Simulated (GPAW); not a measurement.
# Core-hole calculation of the O K edge in Na2MoO4 (Fd-3m), part 2 of 3

Aim: the near-edge shape at the O K edge of Na2MoO4 (Fd-3m), and what the core hole does to it.

GPAW 26.7.0; X-ray absorption from dipole matrix elements to empty bands, plane-wave PAW LDA.

So far. Step 2 (The field without a hole): The mesh shows a gap of 4.38 eV, so the hole is first treated in a charged cell, without the excited electron. Step 3 (Spectrum without a core hole, O atom 7): Main maxima below 24 eV (height): 0.3 eV (2.81), 1.7 eV (2.43), 4.6 eV (0.86), 7.8 eV (1.62) and 14.5 eV (0.98). A K edge sees empty p states; the first features are O p mixed into the empty d states of the Mo neighbours, and the broad ones above probably into the cations' higher empty bands.

**5. Spectrum with FCH, O atom 7**

The holes are 6.4 Å apart. In GPAW the data set carries the hole's charge, so charge=0 means a charged cell and charge=-1 a neutral one. The excited electron is left out and a uniform background balances the charge. After the field has converged, empty bands are computed with the density fixed and the dipole matrix elements are summed.

xas.py reads:

```python
import numpy as np
from ase import Atoms
from ase.parallel import parprint, paropen
from gpaw import GPAW, PW, FermiDirac, Mixer, MixerDif, setup_paths
from gpaw.test import gen
setup_paths.insert(0, '.')
gen('O', name='fch1s', xcname='LDA', corehole=(1, 0, 1), write_xml=True)
from gpaw.mpi import world
world.barrier()

atoms = Atoms('Mo2Na4O8',
    cell=[[0, 4.55443967, 4.55443967],
     [4.55443967, 0, 4.55443967],
     [4.55443967, 4.55443967, 0]],
    scaled_positions=[[0.75, 0.75, 0.75],
     [0.5, 0.5, 0.5],
     [0.125, 0.625, 0.125],
     [0.125, 0.125, 0.625],
     [0.625, 0.125, 0.125],
     [0.125, 0.125, 0.125],
     [0.86229, 0.86229, 0.41313],
     [0.38771, 0.83687, 0.38771],
     [0.86229, 0.86229, 0.86229],
     [0.83687, 0.38771, 0.38771],
     [0.86229, 0.41313, 0.86229],
     [0.38771, 0.38771, 0.83687],
     [0.41313, 0.86229, 0.86229],
     [0.38771, 0.38771, 0.38771]],
    pbc=True)
atoms.calc = calc = GPAW(legacy_gpaw=True, mode=PW(500), xc='LDA', setups={6: 'fch1s'},
    kpts={'size': (4, 4, 4), 'gamma': True}, occupations=FermiDirac(0.02),
    charge=0, mixer=Mixer(0.1, 5, 50), maxiter=150,
    convergence={'density': 0.0001}, txt='scf.txt')
energy = atoms.get_potential_energy() + calc.get_reference_energy()
ef = calc.get_fermi_level()
out = dict(energy=energy, fermi=ef, forces=atoms.get_forces().tolist())
parprint(f'all-electron energy {energy:.4f} eV, Fermi level {ef:.4f} eV')
ev = np.array([[calc.get_eigenvalues(k, s) for k in range(len(calc.get_ibz_k_points()))] for s in range(calc.get_number_of_spins())])
out['homo'], out['lumo'], out['counts'] = ev[ev < ef].max(), ev[ev > ef].min(), sorted(set((ev < ef).sum((0, 2)).tolist()))
out['filled'] = (ev[:, 0] < ef).sum(1).tolist()

from ase.units import Ha
from gpaw.xas import dipole_matrix_elements
nb = int(calc.get_number_of_electrons() / 2) + 125
top, nb = nb, nb + 8 + nb // 12
nscf = calc.fixed_density(kpts={'size': (4, 4, 4), 'gamma': True}, nbands=nb,
    convergence={'bands': top, 'eigenstates': 1e-5}, maxiter=60, txt='nscf.txt')
cell = atoms.cell.array
ops = [cell.T @ U.T @ np.linalg.inv(cell.T) for U in nscf.wfs.kd.symmetry.op_scc]
filled = [52]  # bands filled in the ground state, by spin
E = np.arange(-6, 34, 0.1)
fwhm = np.interp(E, [4, 25], [0.9, 3.5])
Y, X, zero, highest = 0, 0, 1e9, 1e9
for spin in range(nscf.get_number_of_spins()):
    wfs = nscf.wfs
    A = dipole_matrix_elements(wfs.setups[6])
    eps = np.zeros((wfs.kd.nibzkpts, nb))
    d = np.zeros((3, A.shape[1], wfs.kd.nibzkpts, nb), complex)
    for kpt in wfs.kpt_u:
        if kpt.s == spin and 6 in kpt.P_ani:
            eps[kpt.k] = kpt.eps_n * Ha
            d[:, :, kpt.k] = (kpt.weight * wfs.nspins / 2) ** 0.5 * np.inner(A, kpt.P_ani[6])
    world.sum(eps)
    world.sum(d)
    T = np.einsum('amkn,bmkn->abkn', d, d.conj()).real
    T = sum(np.einsum('ai,ijkn,bj->abkn', R, T, R) for R in ops) / len(ops)
    empty = np.ones_like(eps, bool) & (np.arange(nb) >= filled[spin])
    zero, highest = min(zero, eps[empty].min()), min(highest, eps[:, top - 1].min())
    lines = [(eps, T, empty)] if spin == 0 else lines + [(eps, T, empty)]
for eps, T, empty in lines:
    f = np.einsum('aakn->akn', T).reshape(3, -1)
    x = eps.ravel() - zero
    w = np.interp(x, E, fwhm) / 2.35482
    g = np.exp(-0.5 * ((E[:, None] - x) / w) ** 2) / (w * (2 * np.pi) ** 0.5)
    Y = Y + (f * empty.ravel()) @ g.T
    X = X + (f * ~empty.ravel()) @ g.T
out.update(E=E.round(2).tolist(), xas=Y.tolist(), xes=X.tolist(), zero=zero, valid=highest - zero, nk=len(eps), nb=nb)
for i in range(0, len(E), 10):
    parprint(f'{E[i]:7.2f}', *(f'{v:10.3e}' for v in Y[:, i]))
import json
with paropen('out.json', 'w') as f:
    json.dump(out, f)
```

Launch:

```sh
OMP_NUM_THREADS=1 mpirun -n 4 gpaw python xas.py
```

Numbers of over 12 decimals in the logs are rounded to 6 here.

What it wrote:

```text
Input parameters:
  convergence: {density: 0.0001}
  kpts: {gamma: True,
         size: (4, 4, 4)}
  maxiter: 150
  mixer: {backend: pulay,
          beta: 0.1,
          method: separate,
          nmaxold: 5,
          weight: 50}
  mode: {ecut: 500.0,
         name: pw}
  occupations: {fixmagmom: False,
                name: fermi-dirac,
                width: 0.02}
  setups: {6: fch1s}

Initialize ...

[... PAW data sets ...]

Reference energy: -253307.058074  # eV

Spin-paired calculation

[... convergence settings ...]
Symmetries present (total): 6
  [... symmetry matrices ...]

64 k-points: 4 x 4 x 4 Monkhorst-Pack grid + [1/8,1/8,1/8]
13 k-points in the irreducible part of the Brillouin zone
       k-points in crystal coordinates                weights
   0:     0.00000000    0.00000000    0.00000000          1/64
   1:     0.00000000    0.00000000    0.25000000          2/64
   2:     0.00000000    0.00000000    0.50000000          1/64
   3:     0.25000000    0.25000000   -0.25000000          6/64
   4:     0.25000000    0.25000000    0.00000000          6/64
   5:     0.25000000    0.25000000    0.25000000          6/64
   6:     0.25000000    0.25000000    0.50000000          6/64
   7:     0.50000000    0.25000000   -0.25000000          6/64
   8:     0.50000000    0.25000000    0.25000000          6/64
   9:     0.50000000    0.25000000    0.50000000         12/64
          ...
  12:     0.50000000    0.50000000    0.50000000          3/64

Wave functions: Plane wave expansion
  Cutoff energy: 500.000 eV
  Number of coefficients (min, max): 4788, 4813
  Pulay-stress correction: 0.000000 eV/Ang^3 (de/decut=0.000000)
  Using FFTW library
  Wavefunction extrapolation:
    Improved wavefunction reuse through dual PAW basis

Occupation numbers: Fermi-Dirac:
  width: 0.0200  # eV

Eigensolver
   Davidson(niter=2)

Densities:
  Coarse grid: 35*35*35 grid
  Fine grid: 70*70*70 grid
  Total Charge: 1.000000

Density mixing:
  Method: separate
  Backend: pulay
  Linear mixing parameter: 0.1
  old densities: 5
  Width of damping distribution: 1.1
  Damping of long wavelength oscillations: 50

[... Hamiltonian set-up ...]
Number of atoms: 14
Number of atomic orbitals: 86
Number of bands in calculation: 67
Number of valence electrons: 104
Bands to converge: occupied

... initialized

Initializing position-dependent things.

Density initialized from atomic densities
Creating initial wave functions:
  67 bands from LCAO basis set

                            O
                      O
                       O Mo

                O          O
                   O
                  Mo O

         Na    O

             Na
              Na
       Na

Atomic positions and initial magnetic moments

Positions:
   0 Mo     6.831660    6.831660    6.831660    ( 0.0000,  0.0000,  0.0000)
   1 Mo     4.554440    4.554440    4.554440    ( 0.0000,  0.0000,  0.0000)
   2 Na     3.415830    1.138610    3.415830    ( 0.0000,  0.0000,  0.0000)
   3 Na     3.415830    3.415830    1.138610    ( 0.0000,  0.0000,  0.0000)
   4 Na     1.138610    3.415830    3.415830    ( 0.0000,  0.0000,  0.0000)
   5 Na     1.138610    1.138610    1.138610    ( 0.0000,  0.0000,  0.0000)
   6 O      5.808823    5.808823    7.854496    ( 0.0000,  0.0000,  0.0000)
[...]
11 O      5.577276    5.577276    3.531604    ( 0.0000,  0.0000,  0.0000)
  12 O      7.854496    5.808823    5.808823    ( 0.0000,  0.0000,  0.0000)
  13 O      3.531604    3.531604    3.531604    ( 0.0000,  0.0000,  0.0000)

Unit cell:
           periodic     x           y           z      points  spacing
  1. axis:    yes    0.000000    4.554440    4.554440    35     0.1503
  2. axis:    yes    4.554440    0.000000    4.554440    35     0.1503
  3. axis:    yes    4.554440    4.554440    0.000000    35     0.1503

  Lengths:   6.440950   6.440950   6.440950
  Angles:   60.000000  60.000000  60.000000

Effective grid spacing dv^(1/3) = 0.1639

iter:   1  -151.305811
iter:   2  -136.775249   -0.57  -0.94
iter:   3  -126.823631   -0.26  -1.08
iter:   4  -126.988207   -1.64  -1.39
iter:   5  -125.479676   -1.51  -1.34
iter:   6  -125.067551   -1.75  -1.52
iter:   7  -124.974986   -2.32  -1.76
iter:   8  -124.952738   -2.85  -2.20
iter:   9  -124.947982c  -3.84  -2.51
iter:  10  -124.946431c  -4.65  -2.67
iter:  11  -124.944281c  -3.86  -2.76
iter:  12  -124.944213c  -5.20  -3.41
iter:  13  -124.944060c  -5.46  -3.51
iter:  14  -124.944055c  -5.96  -3.63
iter:  15  -124.944052c  -6.46  -3.81
iter:  16  -124.944050c  -6.75  -4.01c
iter:  17  -124.944051c  -7.75c -4.13c

Converged after 17 iterations.

Dipole moment: (-1.194912, -1.194912, -1.007369) |e|*Ang

Energy contributions relative to reference atoms: (reference = -253307.058074)

Kinetic:        +18.944998
Potential:      -59.375673
External:        +0.000000
XC:             -83.073107
Entropy (-ST):   +0.000000
Local:           -1.440268
SIC:             +0.000000
--------------------------
Free energy:   -124.944051
Extrapolated:  -124.944051

Showing only first 2 kpts
 Kpt  Band  Eigenvalues  Occupancy
  0    50      1.18697    2.00000
  0    51      1.18702    2.00000
  0    52      4.39745    0.00000
  0    53      4.39746    0.00000

  1    50      1.12640    2.00000
  1    51      1.12645    2.00000
  1    52      4.41312    0.00000
[...]
Fermi level: 2.39364

Gap: 3.151 eV
Transition (v -> c):
  (s=0, k=0, n=51, [0.00, 0.00, 0.00]) -> (s=0, k=10, n=52, [0.50, 0.50, 0.00])
Direct/indirect transitions are different
Direct gap: 3.210 eV
Transition at: (s=0, k=0, n=51, [0.00, 0.00, 0.00])

Forces in eV/Ang:
  0 Mo    3.29096    3.29096   -3.29096
  1 Mo    0.17869    0.17869   -0.17869
  2 Na   -0.45218    0.14018   -0.14018
  3 Na   -0.15471   -0.15471    0.15471
  4 Na    0.14018   -0.45218   -0.14018
  5 Na    0.14018    0.14018    0.45218
  6 O    -1.75864   -1.75864    1.75864
[...]
11 O    -0.47610   -0.47610    0.47610
 12 O    -1.34730    1.41629    1.34730
 13 O     0.32730    0.32730    0.28001
Scalar-relativistic atomic LDA calculation for O (Oxygen, Z=8)
Core hole in 1s state (1s occupation: 1.0)
300 radial gridpoints.
|------------------------------------------------|
|------------------------------------------------|
[... the atom generator's iteration count ...]

Energy contributions:
-------------------------
Kinetic:      +54.046737
XC:            -5.876031
Potential:   -102.458324
-------------------------
Total:        -54.287618

state      eigenvalue         ekin         rmax
-----------------------------------------------
1s^1.0 :   -21.731873    30.611423        0.127
2s^2.0 :    -1.594915     4.066245        0.801
2p^4.0 :    -1.067100     3.825706        0.682
-----------------------------------------------
(units: Bohr and Hartree)

Generating PAW setup
Kinetic energy of the core from tauc = 30.636371
Cutoffs:
rc(s)=1.300
rc(p)=1.130
rc(d)=1.170
rc(vbar)=1.300
rc(comp)=1.260
rc(nct)=1.300

Kinetic energy of the core states: 30.611423
Charge: 1.0
Core electrons: 1.0
Valence electrons: 6.0
Pseudo-core charge: 0.000198
Shape function alpha=6.299
Pseudo-electron charge 5.280306
state    eigenvalue         norm
--------------------------------
2s(2) :    -1.594915     1.065643
*s    :    -0.594915
2p(4) :    -1.067100     0.787205
*p    :    -0.067100
*d    :     0.000000
--------------------------------

Diagonalizing with gridspacing h=0.050

state   all-electron     PAW
-------------------------------
2s:      -1.594915    -1.596334
2p:      -1.067100    -1.073375
*d:                   -0.060686
*f:                   -0.013559
-------------------------------
all-electron energy -253432.0021 eV, Fermi level 2.3936 eV
[...]
31.00  4.186e-05  4.186e-05  4.186e-05
  32.00  4.076e-05  4.076e-05  4.076e-05
  33.00  4.034e-05  4.034e-05  4.034e-05
```

Run time: 2.3 min. Hardware: 4 MPI ranks of Arm Neoverse V2, shared host; peak memory 0.45 GiB; 9.1 min of CPU time.

The O K spectrum, O atom 7, full core hole (charged cell) (energy from the lowest empty level; intensity scaled to a mean of 1 over the first 20 eV):

```tsv
E (eV)	intensity
-2.0	0.00
-0.5	0.86
1.0	1.21
2.5	0.70
4.0	0.35
5.5	0.89
7.0	1.07
8.5	1.73
10.0	1.01
11.5	0.46
13.0	0.56
14.5	1.08
16.0	1.09
17.5	0.80
19.0	0.69
20.5	0.65
22.0	0.77
23.5	0.99
25.0	1.13
26.5	1.01
28.0	0.80
29.5	0.73
31.0	0.70
```

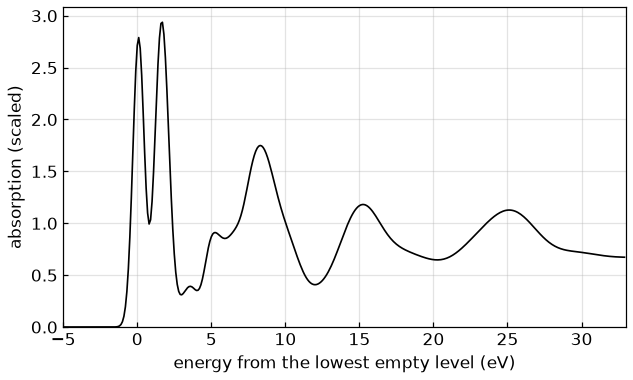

The O K edge, O atom 7, full core hole (charged cell): main maxima at 0.1, 1.7 and 8.3 eV.

Main maxima below 24 eV (height): 0.1 eV (2.79), 1.7 eV (2.94), 8.3 eV (1.75) and 15.2 eV (1.18). 

The hole costs E(hole) − E(ground) = 530.32 eV, and the lowest empty level of the hole cell on the spectrum's mesh lies at 4.34 eV, which puts the zero at 534.66 eV. One term is added: -8.83 eV, since the hole is spin-paired here and a spin-polarised one costs that much less in the free atom (computed apart). The photon energy is then 525.83 eV. The functional and the charged cell's background leave an error in such absolute values: in the free atom LDA prices this hole 4.1 eV below PBE (computed apart), and PBE is itself good to a few eV.

**6. Excitation energy, O atom 7**

With the excited electron kept in the cell the system stays neutral, and the energy difference is an excitation energy by itself. In a small cell that electron takes up a good share of the lowest empty band, or all of one, which shifts the value from the true onset.

Changed against the first core-hole run: core hole to XCH, with the smearing that suits a partly filled band.

scf.py reads:

```python
import numpy as np
from ase import Atoms
from ase.parallel import parprint, paropen
from gpaw import GPAW, PW, FermiDirac, Mixer, MixerDif, setup_paths
from gpaw.test import gen
setup_paths.insert(0, '.')
gen('O', name='fch1s', xcname='LDA', corehole=(1, 0, 1), write_xml=True)
from gpaw.mpi import world
world.barrier()

atoms = Atoms('Mo2Na4O8',
    cell=[[0, 4.55443967, 4.55443967],
     [4.55443967, 0, 4.55443967],
     [4.55443967, 4.55443967, 0]],
    scaled_positions=[[0.75, 0.75, 0.75],
     [0.5, 0.5, 0.5],
     [0.125, 0.625, 0.125],
     [0.125, 0.125, 0.625],
     [0.625, 0.125, 0.125],
     [0.125, 0.125, 0.125],
     [0.86229, 0.86229, 0.41313],
     [0.38771, 0.83687, 0.38771],
     [0.86229, 0.86229, 0.86229],
     [0.83687, 0.38771, 0.38771],
     [0.86229, 0.41313, 0.86229],
     [0.38771, 0.38771, 0.83687],
     [0.41313, 0.86229, 0.86229],
     [0.38771, 0.38771, 0.38771]],
    pbc=True)
atoms.calc = calc = GPAW(legacy_gpaw=True, mode=PW(500), xc='LDA', setups={6: 'fch1s'},
    kpts={'size': (4, 4, 4), 'gamma': True}, occupations=FermiDirac(0.04),
    charge=-1, mixer=Mixer(0.1, 5, 50), maxiter=150,
    convergence={'density': 0.0001}, txt='scf.txt')
energy = atoms.get_potential_energy() + calc.get_reference_energy()
ef = calc.get_fermi_level()
out = dict(energy=energy, fermi=ef, forces=atoms.get_forces().tolist())
parprint(f'all-electron energy {energy:.4f} eV, Fermi level {ef:.4f} eV')
ev = np.array([[calc.get_eigenvalues(k, s) for k in range(len(calc.get_ibz_k_points()))] for s in range(calc.get_number_of_spins())])
out['homo'], out['lumo'], out['counts'] = ev[ev < ef].max(), ev[ev > ef].min(), sorted(set((ev < ef).sum((0, 2)).tolist()))
out['filled'] = (ev[:, 0] < ef).sum(1).tolist()
import json
with paropen('out.json', 'w') as f:
    json.dump(out, f)
```

Launch:

```sh
OMP_NUM_THREADS=1 mpirun -n 4 gpaw python scf.py
```

What it wrote:

```text
Input parameters:
  charge: -1
  convergence: {density: 0.0001}
  kpts: {gamma: True,
         size: (4, 4, 4)}
  maxiter: 150
  mixer: {backend: pulay,
          beta: 0.1,
          method: separate,
          nmaxold: 5,
          weight: 50}
  mode: {ecut: 500.0,
         name: pw}
  occupations: {fixmagmom: False,
                name: fermi-dirac,
                width: 0.04}
  setups: {6: fch1s}

Initialize ...

[...]
2s(2) :    -1.594915     1.065643
*s    :    -0.594915
2p(4) :    -1.067100     0.787205
*p    :    -0.067100
*d    :     0.000000
--------------------------------

Diagonalizing with gridspacing h=0.050

state   all-electron     PAW
-------------------------------
2s:      -1.594915    -1.596334
2p:      -1.067100    -1.073375
*d:                   -0.060686
*f:                   -0.013559
-------------------------------
all-electron energy -253426.9990 eV, Fermi level 5.4806 eV
[key lines of the parts left out:]
Converged after 22 iterations.
Dipole moment: (-2.057355, -2.057355, -1.804051) |e|*Ang
Free energy:   -119.977480
Fermi level: 5.48065
```

Wall time 54 s (4 MPI ranks); peak memory 0.31 GiB.

The total-energy difference is 535.33 eV. With the free-atom term of -8.83 eV for this edge, the photon energy is 526.50 eV.

**7. Reference energy of the cell**

The cutoff changes for the next run, so it gets a reference energy of its own.

scf.py, as its differences from that of step 6:

```diff
@@ -6,3 +6,3 @@
 setup_paths.insert(0, '.')
-gen('O', name='fch1s', xcname='LDA', corehole=(1, 0, 1), write_xml=True)
+gen('O', name='nch1s', xcname='LDA', corehole=(1, 0, 0), write_xml=True)
 from gpaw.mpi import world
@@ -29,5 +29,5 @@
     pbc=True)
-atoms.calc = calc = GPAW(legacy_gpaw=True, mode=PW(500), xc='LDA', setups={6: 'fch1s'},
-    kpts={'size': (4, 4, 4), 'gamma': True}, occupations=FermiDirac(0.04),
-    charge=-1, mixer=Mixer(0.1, 5, 50), maxiter=150,
+atoms.calc = calc = GPAW(legacy_gpaw=True, mode=PW(120), xc='LDA', setups={6: 'nch1s'},
+    kpts={'size': (4, 4, 4), 'gamma': True}, occupations=FermiDirac(0.02),
+    charge=0, mixer=Mixer(0.1, 5, 50), maxiter=150,
     convergence={'density': 0.0001}, txt='scf.txt')
```

What it wrote:

```text
Input parameters:
  convergence: {density: 0.0001}
  kpts: {gamma: True,
         size: (4, 4, 4)}
  maxiter: 150
  mixer: {backend: pulay,
          beta: 0.1,
          method: separate,
          nmaxold: 5,
          weight: 50}
  mode: {ecut: 120.0,
         name: pw}
  occupations: {fixmagmom: False,
                name: fermi-dirac,
                width: 0.02}
  setups: {6: nch1s}

Initialize ...

[...]
2s(2) :    -0.872866     1.079797
*s    :     0.127134
2p(4) :    -0.337925     0.876472
*p    :     0.662075
*d    :     0.000000
--------------------------------

Diagonalizing with gridspacing h=0.050

state   all-electron     PAW
-------------------------------
2s:      -0.872866    -0.873954
2p:      -0.337925    -0.341740
*d:                    0.050276
*f:                    0.077289
-------------------------------
all-electron energy -253541.2542 eV, Fermi level 4.7287 eV
[key lines of the parts left out:]
Converged after 16 iterations.
Dipole moment: (2.610527, 2.610527, 2.610577) |e|*Ang
Free energy:   +316.470590
Fermi level: 4.72866
```

The job ended after 9 s (4 MPI ranks; peak memory 0.19 GiB; 36 s of CPU time).

The run finished; it serves as a test, and its numbers are not taken as the result.

[end of part 2 of 3]

[Banner, clock and machine lines of the logs are left out without a mark of their own.]

[Logs are printed without paths, hosts, clocks, repeated set-up lines and the standing remarks that a program may print on its own settings, such as how far it seeks lower states.]

[Hosts, paths, dates, database ids (printed as entryN), source tags and the programs' standing remarks are cut or masked in the printed files.]

[Lists of maxima count a maximum above −3 eV only where it reaches 4 % of the highest in the window and stands out from its surroundings by 2 % of it (1.5 % where it reaches 55 %); shoulders and weaker maxima are passed over, and of the rest the first, up to two pre-edge ones and the few strongest are named.]
